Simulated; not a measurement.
**H₂O₃ (charge +1): geometry relaxation**

H₂O₃, charge +1, multiplicity 2, computed with PBE/def2-SVP, UKS.

The geometry was optimised with PBE/def2-SVP. Figures and captions count atoms from 1; the log counts them from 0 in places.

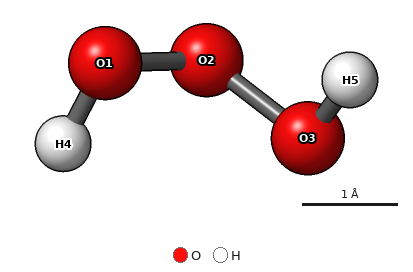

The starting structure (ball-and-stick view, seen at an oblique angle; atoms are numbered from 1 in the order of the input). Bond lengths as drawn: H–O 0.98 Å and O–O 1.43 Å.

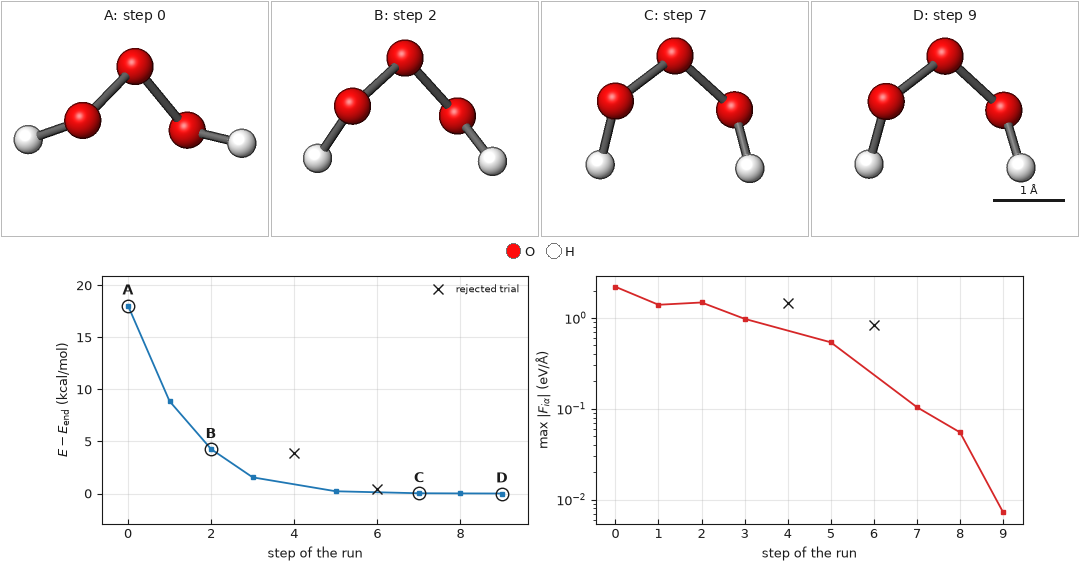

Frames of the relaxation (ball-and-stick view, seen at a tilt) above the curves, on which the letters mark them (the first geometry is step 0 here and step 1 in the log).

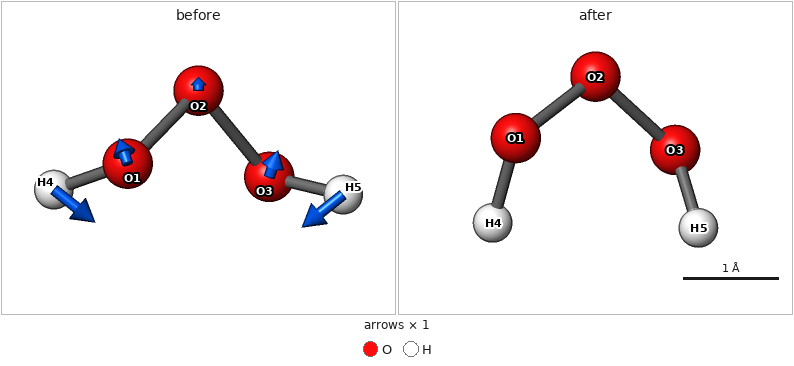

Before (left) and after (right) the relaxation, at one scale (ball-and-stick view, seen at a tilt). The blue arrows give the displacements, at true length. The largest moves after the best rigid fit, 0.56 Å, are those of H4 and H5. Largest moves by element: H 0.56 Å, O 0.31 Å. Among the contacts that change: O1–O2 1.434 → 1.361 Å, O1–H4 0.984 → 1.007 Å. Among the angles that change: O1–O2–O3 108.2° → 117.0°, O2–O3–H5 101.3° → 108.8°. After 9 geometry steps the energy has fallen by 18.1 kcal/mol. Largest force component: 2.2 eV/Å at the start, 0.0072 eV/Å at the end. The line search rejected the trial steps at points 4, 6 (counted from 0) and went back. (Atoms are counted from 1 in the order of the input.)

The input and output of the run follow.

## Input
```yaml
crystal:
  periodic: [false, false, false]
  atoms:
    - {symbol: O, position_ang: [-0.185897, 1.117335, -0.268483]}
    - {symbol: O, position_ang: [0.640275, -0.045341, -0.415723]}
    - {symbol: O, position_ang: [0.058736, -1.108331, 0.351037]}
    - {symbol: H, position_ang: [-0.898497, 0.931098, -0.921667]}
    - {symbol: H, position_ang: [0.385363, -0.894761, 1.254826]}
basis:
  gaussian:
    orbitals: def2-SVP
total_charge: 1
magnetization:
  spin_polarized: true
  initial_magnetization: 1
hamiltonian:
  xc: {name: PBE}
relax: {}
```

Run as:
```bash
dft run input.yaml --threads 1 --pin off --max-ram 2610MiB --events-out events.jsonl --progress --plain --runs-dir runs
```

## Log
```
The last accepted step is kept in runs//last_step.txt (removed where the run ends without a failure and the disk answers)
Functional definition: PBE
  name "PBE"
  parameter kappa = 0.804
  parameter beta = 0.06672455060314922
  exchange = pbe_x(kappa = kappa, mu = beta*pi^2/3)
  correlation = pbe_c(beta = beta)
545 factors; their error is unknown
mean field evaluation 1: about -6138.3092 eV, gradient 5.0e1 eV
mean field evaluation 2: about -6101.3478 eV, gradient 1.1e2 eV
mean field evaluation 4: about -6145.8741 eV, gradient 1.4e1 eV
mean field evaluation 8: about -6146.6726 eV, gradient 1.5e-1 eV
mean field evaluation 16: about -6146.6513 eV, gradient 6.2e-4 eV
mean field evaluation 32: about -6146.4422 eV, gradient 2.6e0 eV
mean field evaluation 64: about -6146.6513 eV, gradient 7.4e-6 eV
mean field -6146.65134112 eV, -225.8852704361 hartree, gradient 7.4e-6 eV, S^2 0.751987; 6 other end points of the search recorded, 0 dependent functions left out
the calculation of the forces begins
reference -6146.65135822 eV, -225.8852710646 hartree; 13, 12 occupied and 39, 40 virtual orbitals, 545 factors
relax step   1: F+E_penalty+E_count = -6146.65134112 eV  Δ(F+E_penalty+E_count) = +0.000e0 eV  max|allowed force component| = 2.209e0 eV/Å  Δτ_max = 0.0000 Å  (181 SCF iters, accepted)
these checks for a lower state are left out or cut short: starts, cluster_reference, orbital_swaps, neighbouring_geometries, increment
545 factors; their error is unknown
mean field -6147.04970161 eV, -225.8999099141 hartree, gradient 8.7e-5 eV, S^2 0.751899; 0 other end points of the search recorded, 0 dependent functions left out
the calculation of the forces begins
reference -6147.04971966 eV, -225.8999105776 hartree; 13, 12 occupied and 39, 40 virtual orbitals, 545 factors
relax step   2: F+E_penalty+E_count = -6147.04970161 eV  Δ(F+E_penalty+E_count) = -3.984e-1 eV  max|allowed force component| = 1.400e0 eV/Å  Δτ_max = 0.1941 Å  (33 SCF iters, accepted)
these checks for a lower state are left out or cut short: starts, cluster_reference, orbital_swaps, neighbouring_geometries, increment
545 factors; their error is unknown
mean field -6147.24956708 eV, -225.9072548348 hartree, gradient 1.2e-5 eV, S^2 0.751650; 0 other end points of the search recorded, 0 dependent functions left out
the calculation of the forces begins
reference -6147.24958443 eV, -225.9072554722 hartree; 13, 12 occupied and 39, 40 virtual orbitals, 545 factors
relax step   3: F+E_penalty+E_count = -6147.24956708 eV  Δ(F+E_penalty+E_count) = -1.999e-1 eV  max|allowed force component| = 1.483e0 eV/Å  Δτ_max = 0.1964 Å  (35 SCF iters, accepted)
these checks for a lower state are left out or cut short: starts, cluster_reference, orbital_swaps, neighbouring_geometries, increment
545 factors; their error is unknown
mean field -6147.36716618 eV, -225.9115765220 hartree, gradient 2.2e-5 eV, S^2 0.751512; 0 other end points of the search recorded, 0 dependent functions left out
the calculation of the forces begins
reference -6147.36718292 eV, -225.9115771370 hartree; 13, 12 occupied and 39, 40 virtual orbitals, 545 factors
relax step   4: F+E_penalty+E_count = -6147.36716618 eV  Δ(F+E_penalty+E_count) = -1.176e-1 eV  max|allowed force component| = 9.794e-1 eV/Å  Δτ_max = 0.1649 Å  (35 SCF iters, accepted)
these checks for a lower state are left out or cut short: starts, cluster_reference, orbital_swaps, neighbouring_geometries, increment
545 factors; their error is unknown
mean field evaluation 96: about -6147.2660 eV, gradient 2.6e-5 eV
mean field -6147.26599478 eV, -225.9078585414 hartree, gradient 2.6e-5 eV, S^2 0.751325; 0 other end points of the search recorded, 0 dependent functions left out
the calculation of the forces begins
reference -6147.26601223 eV, -225.9078591829 hartree; 13, 12 occupied and 39, 40 virtual orbitals, 545 factors
relax step   5: F+E_penalty+E_count = -6147.26599478 eV  Δ(F+E_penalty+E_count) = +1.012e-1 eV  max|allowed force component| = 1.453e0 eV/Å  Δτ_max = 0.1997 Å  (35 SCF iters, rejected (line search))
these checks for a lower state are left out or cut short: starts, cluster_reference, orbital_swaps, neighbouring_geometries, increment
545 factors; their error is unknown
mean field -6147.42524090 eV, -225.9137107285 hartree, gradient 2.4e-5 eV, S^2 0.751418; 0 other end points of the search recorded, 0 dependent functions left out
the calculation of the forces begins
reference -6147.42525775 eV, -225.9137113480 hartree; 13, 12 occupied and 39, 40 virtual orbitals, 545 factors
relax step   6: F+E_penalty+E_count = -6147.42524090 eV  Δ(F+E_penalty+E_count) = -5.807e-2 eV  max|allowed force component| = 5.401e-1 eV/Å  Δτ_max = 0.0855 Å  (34 SCF iters, accepted)
these checks for a lower state are left out or cut short: starts, cluster_reference, orbital_swaps, neighbouring_geometries, increment
545 factors; their error is unknown
mean field -6147.41418766 eV, -225.9133045295 hartree, gradient 1.1e-5 eV, S^2 0.751428; 0 other end points of the search recorded, 0 dependent functions left out
the calculation of the forces begins
reference -6147.41420449 eV, -225.9133051479 hartree; 13, 12 occupied and 39, 40 virtual orbitals, 545 factors
relax step   7: F+E_penalty+E_count = -6147.41418766 eV  Δ(F+E_penalty+E_count) = +1.105e-2 eV  max|allowed force component| = 8.336e-1 eV/Å  Δτ_max = 0.0341 Å  (30 SCF iters, rejected (line search))
these checks for a lower state are left out or cut short: starts, cluster_reference, orbital_swaps, neighbouring_geometries, increment
545 factors; their error is unknown
mean field -6147.43353405 eV, -225.9140154961 hartree, gradient 1.8e-5 eV, S^2 0.751422; 0 other end points of the search recorded, 0 dependent functions left out
the calculation of the forces begins
reference -6147.43355086 eV, -225.9140161140 hartree; 13, 12 occupied and 39, 40 virtual orbitals, 545 factors
relax step   8: F+E_penalty+E_count = -6147.43353405 eV  Δ(F+E_penalty+E_count) = -8.293e-3 eV  max|allowed force component| = 1.041e-1 eV/Å  Δτ_max = 0.0160 Å  (29 SCF iters, accepted)
these checks for a lower state are left out or cut short: starts, cluster_reference, orbital_swaps, neighbouring_geometries, increment
545 factors; their error is unknown
mean field evaluation 128: about -6147.4341 eV, gradient 1.0e-5 eV
mean field -6147.43412668 eV, -225.9140372748 hartree, gradient 1.0e-5 eV, S^2 0.751421; 0 other end points of the search recorded, 0 dependent functions left out
the calculation of the forces begins
reference -6147.43414351 eV, -225.9140378935 hartree; 13, 12 occupied and 39, 40 virtual orbitals, 545 factors
relax step   9: F+E_penalty+E_count = -6147.43412668 eV  Δ(F+E_penalty+E_count) = -5.926e-4 eV  max|allowed force component| = 5.498e-2 eV/Å  Δτ_max = 0.0069 Å  (29 SCF iters, accepted)
these checks for a lower state are left out or cut short: starts, cluster_reference, orbital_swaps, neighbouring_geometries, increment
545 factors; their error is unknown
mean field -6147.43456397 eV, -225.9140533450 hartree, gradient 9.8e-6 eV, S^2 0.751423; 0 other end points of the search recorded, 0 dependent functions left out
the calculation of the forces begins
reference -6147.43458086 eV, -225.9140539656 hartree; 13, 12 occupied and 39, 40 virtual orbitals, 545 factors
relax step  10: F+E_penalty+E_count = -6147.43456397 eV  Δ(F+E_penalty+E_count) = -4.373e-4 eV  max|allowed force component| = 7.239e-3 eV/Å  Δτ_max = 0.0127 Å  (30 SCF iters, accepted)
545 factors; their error is unknown
mean field -6147.43456397 eV, -225.9140533450 hartree, gradient 9.8e-6 eV, S^2 0.751423; 1 other end points of the search recorded, 0 dependent functions left out
the calculation of the forces begins
reference -6147.43458086 eV, -225.9140539656 hartree; 13, 12 occupied and 39, 40 virtual orbitals, 545 factors
Total energy: -6147.43458086 eV, -225.9140539656 hartree
Atom 0 at    -0.014259     1.062274    -0.507744 Å, force    -0.007239     0.003030     0.001303 eV/Å
Atom 1 at     0.764031    -0.054104    -0.496073 Å, force     0.006245    -0.000442    -0.004055 eV/Å
Atom 2 at     0.350981    -1.086120     0.289104 Å, force    -0.004396    -0.002207     0.006252 eV/Å
Atom 3 at    -0.974892     0.790009    -0.378368 Å, force     0.001955     0.003588    -0.003302 eV/Å
Atom 4 at    -0.125881    -0.712059     1.093071 Å, force     0.003435    -0.003970    -0.000198 eV/Å
Dipole moment:    -0.621217     0.043991     0.403345 e Å
```

## Trajectory as extended XYZ (Å, eV, eV/Å), 10 frames, from step=1 to step=10
```
5
Properties=species:S:1:pos:R:3:forces:R:3 step=1 energy=-6146.65134
O    -0.1859    1.1173   -0.2685    2.2092  -0.4820   0.1411
O     0.6403   -0.0453   -0.4157   -1.4550   0.1030   0.9447
O     0.0587   -1.1083    0.3510    0.8075   0.2684  -2.0997
H    -0.8985    0.9311   -0.9217   -1.2384  -0.4376  -0.1439
H     0.3854   -0.8948    1.2548   -0.3233   0.5482   1.1579
5
Properties=species:S:1:pos:R:3:forces:R:3 step=2 energy=-6147.04970
O    -0.0757    1.1341   -0.3139   -0.4219  -1.3995  -0.9353
O     0.6880   -0.0487   -0.4467   -0.5439   0.0385   0.3531
O     0.1427   -1.1389    0.2704    0.8208   1.3713   0.6763
H    -0.9742    0.8480   -0.7634    0.7901   0.4441   1.0092
H     0.2191   -0.7945    1.2536   -0.6451  -0.4544  -1.1034
5
Properties=species:S:1:pos:R:3:forces:R:3 step=3 energy=-6147.24957
O    -0.0151    1.1090   -0.3790   -1.2591  -1.2607  -0.5306
O     0.7410   -0.0525   -0.4811   -0.2704   0.0191   0.1756
O     0.2289   -1.1241    0.2402    0.1020   1.3427   1.2818
H    -1.0020    0.7839   -0.5798    1.4275   0.6800   0.5562
H     0.0472   -0.7162    1.1998   -0.0001  -0.7811  -1.4830
5
Properties=species:S:1:pos:R:3:forces:R:3 step=4 energy=-6147.36717
O    -0.0004    1.0813   -0.4358   -0.9371  -0.8536  -0.1052
O     0.7720   -0.0547   -0.5012   -0.1733   0.0123   0.1125
O     0.2892   -1.1017    0.2483   -0.1962   0.9338   0.8410
H    -0.9801    0.7340   -0.4242    0.9794   0.6356   0.0037
H    -0.0807   -0.6589    1.1130    0.3272  -0.7281  -0.8520
5
Properties=species:S:1:pos:R:3:forces:R:3 step=5 energy=-6147.26599 accepted=F
O    -0.0347    1.0077   -0.6020    0.5318   1.3671  -0.6600
O     0.7887   -0.0558   -0.5121   -1.3326   0.0944   0.8652
O     0.4340   -1.0360    0.3428    0.6788  -1.4529  -0.1260
H    -1.0019    0.9126   -0.3375    0.1500  -0.8202   0.1864
H    -0.1861   -0.8285    1.1089   -0.0280   0.8115  -0.2657
5
Properties=species:S:1:pos:R:3:forces:R:3 step=6 energy=-6147.42524
O    -0.0088    1.0604   -0.5173   -0.4587  -0.0822   0.0589
O     0.7721   -0.0547   -0.5013   -0.1449   0.0103   0.0941
O     0.3620   -1.0854    0.2880   -0.2298   0.1310   0.3881
H    -0.9843    0.7972   -0.3667    0.5401   0.0869  -0.0932
H    -0.1410   -0.7176    1.0973    0.2933  -0.1459  -0.4479
5
Properties=species:S:1:pos:R:3:forces:R:3 step=7 energy=-6147.41419 accepted=F
O    -0.0146    1.0740   -0.5345   -0.3628  -0.3057   0.2811
O     0.7435   -0.0526   -0.4827    0.8336  -0.0590  -0.5412
O     0.3740   -1.0994    0.3011   -0.3713   0.3578   0.1956
H    -0.9718    0.8080   -0.3732   -0.0626   0.1694  -0.0056
H    -0.1311   -0.7299    1.0894   -0.0369  -0.1623   0.0702
5
Properties=species:S:1:pos:R:3:forces:R:3 step=8 energy=-6147.43353
O    -0.0150    1.0615   -0.5207   -0.0365  -0.0987   0.0391
O     0.7673   -0.0543   -0.4982   -0.0186   0.0013   0.0121
O     0.3626   -1.0861    0.2951   -0.0404   0.1041   0.0108
H    -0.9723    0.7902   -0.3589    0.0478   0.0376  -0.0354
H    -0.1425   -0.7112    1.0828    0.0477  -0.0443  -0.0266
5
Properties=species:S:1:pos:R:3:forces:R:3 step=9 energy=-6147.43413
O    -0.0146    1.0615   -0.5164   -0.0413  -0.0494   0.0285
O     0.7655   -0.0542   -0.4971    0.0212  -0.0015  -0.0138
O     0.3588   -1.0859    0.2929   -0.0377   0.0550   0.0227
H    -0.9732    0.7903   -0.3658    0.0282   0.0270  -0.0229
H    -0.1366   -0.7117    1.0864    0.0295  -0.0311  -0.0146
5
Properties=species:S:1:pos:R:3:forces:R:3 step=10 energy=-6147.43456
O    -0.0143    1.0623   -0.5077   -0.0072   0.0030   0.0013
O     0.7640   -0.0541   -0.4961    0.0062  -0.0004  -0.0041
O     0.3510   -1.0861    0.2891   -0.0044  -0.0022   0.0063
H    -0.9749    0.7900   -0.3784    0.0020   0.0036  -0.0033
H    -0.1259   -0.7121    1.0931    0.0034  -0.0040  -0.0002
```

## Results in brief

```csv
quantity,value
outcome,converged
total energy,−225.914054 hartree
basis functions,52
largest force,0.008 eV/Å
⟨S²⟩,0.751
SCF solution under orbital rotations,stable
hardware,"1 thread of Arm Neoverse V1, 24 GiB of memory available, shared host"
wall time,18 s
peak memory,0.11 GiB
```
